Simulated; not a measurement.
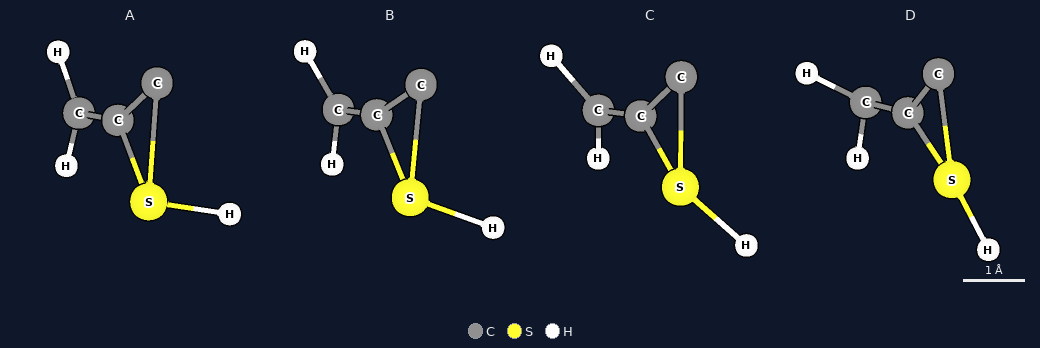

4 geometries from one relaxation of C$_{3}$H$_{3}$S (charge +1), in shuffled order. A ball-and-stick model, seen from a free direction.



Computed with an electronic-structure code, RKS PBE-D4/def2-SVP. (force threshold 0.03 eV/Å; at most 250 steps)

Question: Order the frames from highest to lowest energy.

Answer: D, C, B, A. They are steps 0, 2, 4, 14, at +2.939 eV, +1.050 eV, +0.173 eV relative to the last. After 12 accepted moves (14 points after the start) the energy has fallen by 2.939 eV. Largest force component: 7 eV/Å at the start, 0.026 eV/Å at the end. The line search rejected the trial steps at points 6, 10 of the run, counted from 0. The largest move after the best rigid fit is that of an H atom, 0.80 Å. By element the largest moves are H 0.80 Å, S 0.61 Å, C 0.28 Å. Among the contacts that change: C–S 1.762 → 1.959 Å, C–S 1.643 → 1.832 Å, C–C 1.440 → 1.360 Å, C–C 1.428 → 1.386 Å. Among the angles between lasting bonds that change: C–S–H 159.8° → 103.6°, C–S–H 149.1° → 93.9°, C–C–H 107.5° → 118.1°. Cost: 16 s on 2 threads of Arm Neoverse V1 (shared host).
